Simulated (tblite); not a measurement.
## C2H5AlCl (charge +1): geometry relaxation (part 1 of 3)

System: C2H5AlCl, charge +1.
Method: GFN2-xTB geometry optimisation, gas phase (tblite 0.8.0).

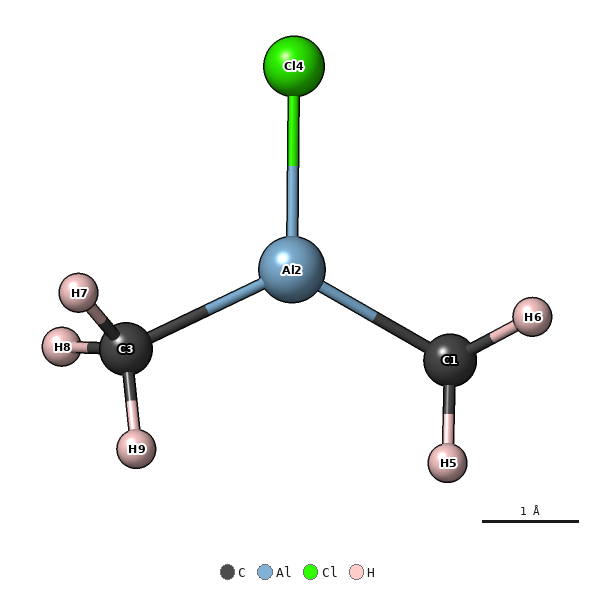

Fig. 1: The starting structure (ball-and-stick view, seen at a tilt; atoms are numbered from 1 in the order of the input). Sticks mark near contacts.

### Summary

| quantity | value |
| --- | --- |
| outcome | converged |
| total energy | −328.1071 eV |
| hardware | 1 CPU thread, shared host |
| peak memory | 0.44 GiB |

The bonding changed during the run.

### Input file
```
{"job": {"kind": "relax", "xc": "GFN2-xTB", "basis": "xTB"}, "charge": 1, "multiplicity": 1}
C     -1.586300    -0.462100     0.566100
Al    -0.085200     0.586400    -0.071400
C      1.688000    -0.118400    -0.562300
Cl    -0.327100     2.697600    -0.161600
H     -1.457700    -1.545700     0.473200
H     -2.530700    -0.177500     0.018800
H      2.050700     0.399300    -1.479800
H      2.418800     0.091500     0.238700
H      1.670900    -1.203500    -0.751500
```

The first line tells a small driver script what to run in tblite; the rest is the geometry in Å.

Command:
```bash
OMP_NUM_THREADS=1 python <driver script> task.json out
```

### Output
```
step      E/eV     max force
  0    -324.41227    2.944
  1    -324.59250    2.086
  2    -324.67196    1.862
  3    -324.71935    0.657
  4    -324.73851    0.582
  5    -324.80465    0.526
  6    -324.81382    0.292
  7    -324.82178    0.236
  8    -324.82873    0.326
  9    -324.83534    0.298
 10    -324.84119    0.203
 11    -324.84635    0.209
 12    -324.85180    0.221
 13    -324.85917    0.322
 14    -324.87022    0.461
 15    -324.88686    0.590
 16    -324.91730    0.706
 17    -324.96279    0.931
 18    -325.01079    1.297
 19    -325.11356    1.629
 20    -325.31208    1.937
 21    -325.43714    2.185
 22    -325.70450    2.834
 23    -325.97406    3.232
 24    -326.14996    6.295
 25    -326.74708    2.612
 26    -326.72272    4.937
 27    -327.37560    2.491
 28    -327.56986    1.524
 29    -327.76877    0.858
 30    -327.82844    0.735
 31    -327.87444    0.546
 32    -327.89854    0.483
 33    -327.91764    0.373
 34    -327.92655    0.308
 35    -327.93546    0.299
 36    -327.94247    0.229
 37    -327.94715    0.240
 38    -327.95399    0.291
 39    -327.96603    0.394
 40    -327.98526    0.543
 41    -328.00957    0.560
 42    -328.03638    0.511
 43    -328.06087    0.416
 44    -328.07886    0.346
 45    -328.09160    0.338
 46    -328.09838    0.256
 47    -328.10232    0.215
 48    -328.10394    0.151
 49    -328.10499    0.080
 50    -328.10571    0.056
 51    -328.10629    0.046
 52    -328.10664    0.047
 53    -328.10678    0.028
 54    -328.10683    0.020
 55    -328.10687    0.019
 56    -328.10691    0.024
 57    -328.10697    0.023
 58    -328.10700    0.015
 59    -328.10702    0.011
 60    -328.10703    0.012
 61    -328.10704    0.015
 62    -328.10706    0.012
 63    -328.10707    0.007
```

### Trajectory as extended XYZ (Å, eV, eV/Å), 64 frames, from step=0 to step=63
```
9
Properties=species:S:1:pos:R:3:forces:R:3 step=0 energy=-324.41227
C    -1.5863   -0.4621    0.5661   -0.7180  -0.4440  -0.7540
Al   -0.0852    0.5864   -0.0714    0.0160   2.9330   0.2490
C     1.6880   -0.1184   -0.5623    1.0190  -0.6570  -0.4500
Cl   -0.3271    2.6976   -0.1616    0.2200  -1.6340  -0.0930
H    -1.4577   -1.5457    0.4732   -0.1360  -0.1690   0.1450
H    -2.5307   -0.1775    0.0188    0.3980  -0.1720   0.5440
H     2.0507    0.3993   -1.4798   -0.4380   0.0160   0.3080
H     2.4188    0.0915    0.2387   -0.3190  -0.0120  -0.0610
H     1.6709   -1.2035   -0.7515   -0.0410   0.1400   0.1120
9
Properties=species:S:1:pos:R:3:forces:R:3 step=1 energy=-324.59250
C    -1.5966   -0.4684    0.5553    0.0490  -0.2820  -0.6120
Al   -0.0849    0.6283   -0.0678    0.0510   2.0700   0.2510
C     1.7025   -0.1278   -0.5687    0.4380  -0.3580  -0.1650
Cl   -0.3239    2.6742   -0.1629    0.1660  -1.0340  -0.0880
H    -1.4596   -1.5481    0.4753   -0.1600  -0.2460   0.1570
H    -2.5251   -0.1800    0.0266   -0.0130  -0.0900   0.2800
H     2.0444    0.3996   -1.4754   -0.3290   0.1050   0.0820
H     2.4142    0.0914    0.2378   -0.1800  -0.0030   0.0510
H     1.6703   -1.2015   -0.7499   -0.0210  -0.1610   0.0430
9
Properties=species:S:1:pos:R:3:forces:R:3 step=2 energy=-324.67196
C    -1.5975   -0.4810    0.5288    0.8260   0.0680  -0.3940
Al   -0.0829    0.7196   -0.0572    0.3790  -1.4190   0.2520
C     1.7234   -0.1442   -0.5768   -0.3680   0.0860   0.1710
Cl   -0.3167    2.6280   -0.1667   -0.1820   1.8470  -0.1550
H    -1.4663   -1.5582    0.4819   -0.1380  -0.2850   0.1470
H    -2.5240   -0.1842    0.0396   -0.3460  -0.0280  -0.0170
H     2.0300    0.4036   -1.4710   -0.1820   0.1410  -0.1410
H     2.4060    0.0912    0.2395    0.0060  -0.0170   0.1650
H     1.6694   -1.2072   -0.7478    0.0050  -0.3940  -0.0280
9
Properties=species:S:1:pos:R:3:forces:R:3 step=3 energy=-324.71935
C    -1.5910   -0.4778    0.5313    0.4250  -0.1070  -0.4900
Al   -0.0802    0.6880   -0.0574    0.1970   0.3930   0.1690
C     1.7161   -0.1400   -0.5738   -0.0870  -0.1200   0.0430
Cl   -0.3198    2.6534   -0.1672    0.0190   0.2890  -0.0810
H    -1.4660   -1.5583    0.4817   -0.1440  -0.2330   0.1620
H    -2.5268   -0.1835    0.0367   -0.1180  -0.0710   0.1210
H     2.0316    0.4039   -1.4730   -0.2380   0.1050  -0.0340
H     2.4078    0.0911    0.2404   -0.0600  -0.0190   0.1060
H     1.6696   -1.2090   -0.7485    0.0060  -0.2370   0.0040
9
Properties=species:S:1:pos:R:3:forces:R:3 step=4 energy=-324.73851
C    -1.5838   -0.4801    0.5214    0.3300  -0.1130  -0.4660
Al   -0.0762    0.6962   -0.0536    0.1950   0.3110   0.1150
C     1.7160   -0.1430   -0.5736   -0.0970  -0.1020   0.0440
Cl   -0.3195    2.6592   -0.1690    0.0190   0.3230  -0.0630
H    -1.4688   -1.5629    0.4848   -0.1270  -0.1900   0.1570
H    -2.5288   -0.1850    0.0396   -0.0330  -0.0850   0.1270
H     2.0267    0.4059   -1.4733   -0.2340   0.0650   0.0030
H     2.4063    0.0907    0.2424   -0.0640  -0.0340   0.0750
H     1.6696   -1.2134   -0.7482    0.0120  -0.1750   0.0080
9
Properties=species:S:1:pos:R:3:forces:R:3 step=5 energy=-324.80465
C    -1.5292   -0.5012    0.4362   -0.3140  -0.2250  -0.0240
Al   -0.0411    0.7588   -0.0266    0.0730  -0.1590  -0.2880
C     1.7118   -0.1660   -0.5712   -0.1850   0.1090   0.0720
Cl   -0.3173    2.7153   -0.1831    0.0390   0.2890   0.0880
H    -1.4919   -1.5992    0.5119    0.0650   0.2780   0.0140
H    -2.5372   -0.1996    0.0651    0.5020  -0.1550   0.0270
H     1.9834    0.4193   -1.4720   -0.1550  -0.2180   0.2250
H     2.3925    0.0859    0.2560   -0.0630  -0.1400  -0.1400
H     1.6705   -1.2457   -0.7461    0.0380   0.2220   0.0250
9
Properties=species:S:1:pos:R:3:forces:R:3 step=6 energy=-324.81382
C    -1.5370   -0.5017    0.4439   -0.0500  -0.0700  -0.0500
Al   -0.0436    0.7511   -0.0324    0.0240   0.0090  -0.2200
C     1.7095   -0.1624   -0.5703   -0.1620   0.0240   0.0820
Cl   -0.3170    2.7134   -0.1808    0.0470   0.1780   0.0790
H    -1.4890   -1.5928    0.5096    0.0390   0.0620   0.0500
H    -2.5313   -0.1999    0.0628    0.2710  -0.1070  -0.0170
H     1.9857    0.4157   -1.4698   -0.1460  -0.1400   0.1430
H     2.3932    0.0848    0.2534   -0.0480  -0.1100  -0.0870
H     1.6709   -1.2405   -0.7461    0.0240   0.1550   0.0220
9
Properties=species:S:1:pos:R:3:forces:R:3 step=7 energy=-324.82178
C    -1.5363   -0.5057    0.4389    0.1850   0.0560   0.0130
Al   -0.0410    0.7529   -0.0381   -0.0680   0.1410  -0.1770
C     1.7035   -0.1619   -0.5674   -0.1370  -0.0170   0.0870
Cl   -0.3156    2.7222   -0.1790    0.0580   0.0310   0.0860
H    -1.4888   -1.5913    0.5120    0.0490  -0.0860   0.0610
H    -2.5228   -0.2039    0.0633    0.0450  -0.0470  -0.1060
H     1.9794    0.4119   -1.4654   -0.1120  -0.0710   0.0530
H     2.3913    0.0811    0.2513   -0.0180  -0.0790  -0.0320
H     1.6717   -1.2375   -0.7454   -0.0020   0.0720   0.0140
9
Properties=species:S:1:pos:R:3:forces:R:3 step=8 energy=-324.82873
C    -1.5288   -0.5103    0.4290    0.2950   0.1140   0.0810
Al   -0.0375    0.7612   -0.0456   -0.1510   0.1980  -0.1280
C     1.6946   -0.1630   -0.5626   -0.1020  -0.0280   0.0740
Cl   -0.3128    2.7354   -0.1764    0.0610  -0.0690   0.0900
H    -1.4889   -1.5933    0.5174    0.0790  -0.1310   0.0590
H    -2.5137   -0.2099    0.0631   -0.0860  -0.0040  -0.1780
H     1.9680    0.4074   -1.4598   -0.0700  -0.0080  -0.0310
H     2.3881    0.0755    0.2495    0.0120  -0.0440   0.0270
H     1.6725   -1.2353   -0.7443   -0.0390  -0.0280   0.0050
9
Properties=species:S:1:pos:R:3:forces:R:3 step=9 energy=-324.83534
C    -1.5163   -0.5141    0.4190    0.2510   0.1090   0.1170
Al   -0.0362    0.7735   -0.0560   -0.1970   0.1770  -0.0590
C     1.6833   -0.1647   -0.5564   -0.0450  -0.0320   0.0360
Cl   -0.3088    2.7495   -0.1721    0.0510  -0.0930   0.0810
H    -1.4875   -1.5972    0.5243    0.1190  -0.0860   0.0490
H    -2.5045   -0.2167    0.0602   -0.0900   0.0070  -0.2070
H     1.9541    0.4023   -1.4540   -0.0320   0.0440  -0.0940
H     2.3847    0.0686    0.2481    0.0250  -0.0080   0.0770
H     1.6726   -1.2337   -0.7429   -0.0820  -0.1170   0.0000
9
Properties=species:S:1:pos:R:3:forces:R:3 step=10 energy=-324.84119
C    -1.5032   -0.5157    0.4141    0.1070   0.0650   0.1040
Al   -0.0394    0.7859   -0.0676   -0.1770   0.0900   0.0270
C     1.6723   -0.1661   -0.5503    0.0230  -0.0390  -0.0220
Cl   -0.3042    2.7603   -0.1661    0.0290  -0.0320   0.0580
H    -1.4831   -1.6005    0.5310    0.1540   0.0010   0.0380
H    -2.4957   -0.2229    0.0532   -0.0070  -0.0120  -0.1920
H     1.9415    0.3978   -1.4501   -0.0120   0.0690  -0.1120
H     2.3822    0.0621    0.2477    0.0030   0.0200   0.0970
H     1.6710   -1.2331   -0.7417   -0.1210  -0.1630   0.0020
9
Properties=species:S:1:pos:R:3:forces:R:3 step=11 energy=-324.84635
C    -1.4927   -0.5149    0.4151   -0.0460   0.0130   0.0530
Al   -0.0468    0.7954   -0.0780   -0.0990  -0.0150   0.1100
C     1.6639   -0.1674   -0.5458    0.0780  -0.0480  -0.0790
Cl   -0.2998    2.7669   -0.1593    0.0060   0.0670   0.0280
H    -1.4753   -1.6018    0.5363    0.1710   0.0780   0.0350
H    -2.4876   -0.2280    0.0426    0.0920  -0.0420  -0.1540
H     1.9323    0.3946   -1.4487   -0.0110   0.0650  -0.0850
H     2.3804    0.0571    0.2486   -0.0470   0.0340   0.0800
H     1.6671   -1.2342   -0.7406   -0.1440  -0.1510   0.0110
9
Properties=species:S:1:pos:R:3:forces:R:3 step=12 energy=-324.85180
C    -1.4839   -0.5128    0.4193   -0.1670  -0.0330  -0.0110
Al   -0.0572    0.8034   -0.0864    0.0170  -0.0930   0.1810
C     1.6573   -0.1694   -0.5431    0.1000  -0.0570  -0.1200
Cl   -0.2954    2.7732   -0.1516   -0.0120   0.1470  -0.0020
H    -1.4634   -1.6012    0.5419    0.1740   0.1310   0.0360
H    -2.4779   -0.2335    0.0280    0.1690  -0.0730  -0.1090
H     1.9238    0.3926   -1.4494   -0.0170   0.0360  -0.0320
H     2.3780    0.0529    0.2508   -0.1130   0.0340   0.0350
H     1.6601   -1.2378   -0.7394   -0.1510  -0.0920   0.0210
9
Properties=species:S:1:pos:R:3:forces:R:3 step=13 energy=-324.85917
C    -1.4735   -0.5103    0.4240   -0.2470  -0.0610  -0.0730
Al   -0.0706    0.8138   -0.0935    0.1630  -0.1260   0.2470
C     1.6502   -0.1736   -0.5417    0.0730  -0.0540  -0.1380
Cl   -0.2896    2.7845   -0.1414   -0.0210   0.1720  -0.0330
H    -1.4440   -1.5988    0.5504    0.1660   0.1610   0.0380
H    -2.4627   -0.2423    0.0060    0.2100  -0.1070  -0.0690
H     1.9119    0.3910   -1.4511   -0.0170  -0.0140   0.0340
H     2.3721    0.0482    0.2548   -0.1860   0.0230  -0.0350
H     1.6476   -1.2448   -0.7372   -0.1410   0.0060   0.0290
9
Properties=species:S:1:pos:R:3:forces:R:3 step=14 energy=-324.87022
C    -1.4590   -0.5078    0.4271   -0.2620  -0.0520  -0.1170
Al   -0.0867    0.8307   -0.0985    0.3240  -0.1020   0.3110
C     1.6400   -0.1819   -0.5419   -0.0270  -0.0280  -0.1190
Cl   -0.2808    2.8058   -0.1268   -0.0200   0.1130  -0.0660
H    -1.4118   -1.5938    0.5654    0.1470   0.1640   0.0340
H    -2.4368   -0.2583   -0.0289    0.2010  -0.1460  -0.0450
H     1.8918    0.3887   -1.4533    0.0000  -0.0850   0.1000
H     2.3591    0.0411    0.2607   -0.2530   0.0040  -0.1240
H     1.6256   -1.2569   -0.7334   -0.1100   0.1310   0.0260
9
Properties=species:S:1:pos:R:3:forces:R:3 step=15 energy=-324.88686
C    -1.4383   -0.5056    0.4262   -0.1890   0.0070  -0.1300
Al   -0.1033    0.8580   -0.0986    0.4550  -0.0270   0.3750
C     1.6228   -0.1954   -0.5438   -0.2080   0.0280  -0.0530
Cl   -0.2677    2.8410   -0.1069   -0.0080  -0.0330  -0.0970
H    -1.3616   -1.5852    0.5896    0.1160   0.1520   0.0180
H    -2.3955   -0.2856   -0.0817    0.1440  -0.1960  -0.0470
H     1.8600    0.3844   -1.4551    0.0420  -0.1670   0.1400
H     2.3343    0.0303    0.2678   -0.2910  -0.0180  -0.2100
H     1.5907   -1.2741   -0.7272   -0.0600   0.2540   0.0030
9
Properties=species:S:1:pos:R:3:forces:R:3 step=16 energy=-324.91730
C    -1.4025   -0.5020    0.4195   -0.0700   0.1020  -0.1630
Al   -0.1226    0.9089   -0.0906    0.5250   0.0820   0.4650
C     1.5865   -0.2191   -0.5472   -0.5010   0.1260   0.0780
Cl   -0.2442    2.9037   -0.0738    0.0140  -0.2780  -0.1360
H    -1.2709   -1.5679    0.6337    0.0500   0.1990  -0.0340
H    -2.3198   -0.3390   -0.1758    0.1440  -0.3000  -0.0180
H     1.8031    0.3733   -1.4556    0.1160  -0.2630   0.1470
H     2.2842    0.0104    0.2765   -0.2890  -0.0390  -0.2860
H     1.5277   -1.3006   -0.7164    0.0120   0.3700  -0.0520
9
Properties=species:S:1:pos:R:3:forces:R:3 step=17 energy=-324.96279
C    -1.3497   -0.4960    0.4055   -0.0350   0.1010  -0.4030
Al   -0.1439    0.9862   -0.0729    0.4580   0.1490   0.5860
C     1.5239   -0.2521   -0.5502   -0.8600   0.2490   0.2560
Cl   -0.2090    2.9944   -0.0265    0.0430  -0.5630  -0.1830
H    -1.1366   -1.5388    0.6988   -0.1020   0.4610  -0.1810
H    -2.2034   -0.4237   -0.3147    0.4570  -0.4490   0.2690
H     1.7191    0.3526   -1.4538    0.2020  -0.3600   0.1250
H     2.2061   -0.0203    0.2855   -0.2500  -0.0480  -0.3370
H     1.4350   -1.3347   -0.7013    0.0850   0.4590  -0.1330
9
Properties=species:S:1:pos:R:3:forces:R:3 step=18 energy=-325.01079
C    -1.2990   -0.4924    0.3808    0.1620  -0.0210  -0.6820
Al   -0.1556    1.0649   -0.0463    0.2170   0.0750   0.6380
C     1.4539   -0.2832   -0.5515   -1.1660   0.3650   0.4340
Cl   -0.1742    3.0834    0.0166    0.0750  -0.7850  -0.1980
H    -1.0066   -1.5049    0.7622   -0.3390   0.8370  -0.4270
H    -2.0814   -0.5131   -0.4455    0.8170  -0.4870   0.7040
H     1.6359    0.3288   -1.4494    0.2670  -0.4150   0.0720
H     2.1242   -0.0512    0.2907   -0.1610  -0.0410  -0.3280
H     1.3444   -1.3645   -0.6874    0.1290   0.4730  -0.2120
9
Properties=species:S:1:pos:R:3:forces:R:3 step=19 energy=-325.11356
C    -1.2515   -0.4959    0.3308    0.8920   0.0000  -0.4800
Al   -0.1429    1.1436    0.0053   -0.2820  -0.1670   0.4690
C     1.3684   -0.3108   -0.5508   -1.4250   0.5000   0.6100
Cl   -0.1412    3.1700    0.0490    0.1310  -0.9390  -0.1210
H    -0.8869   -1.4585    0.8209   -0.6290   1.1240  -0.7390
H    -1.9483   -0.6126   -0.5568    0.8410  -0.4170   0.8160
H     1.5549    0.2982   -1.4393    0.2990  -0.3530  -0.1250
H     2.0319   -0.0816    0.2871    0.0610  -0.0040  -0.1330
H     1.2569   -1.3847   -0.6760    0.1120   0.2560  -0.2980
9
Properties=species:S:1:pos:R:3:forces:R:3 step=20 energy=-325.31208
C    -1.2052   -0.5033    0.2673    1.8650   0.4670   0.2330
Al   -0.1074    1.1989    0.0737   -0.9140  -0.2070   0.0900
C     1.2549   -0.3206   -0.5388   -1.4390   0.5710   0.6250
Cl   -0.1122    3.2307    0.0671    0.2010  -1.0380   0.0380
H    -0.8001   -1.3882    0.8553   -0.7430   0.9130  -0.7900
H    -1.8098   -0.7152   -0.6288    0.4450  -0.3540   0.3050
H     1.4926    0.2545   -1.4213    0.2330  -0.0700  -0.4910
H     1.9411   -0.1098    0.2681    0.3720   0.1010   0.3480
H     1.1876   -1.3792   -0.6722   -0.0220  -0.3830  -0.3570
```

The GFN2-xTB geometry optimisation behind this (9 atoms in its input) took 0.46 s of wall time on one thread of Arm Neoverse N1. The machine was shared, so the time is rough.
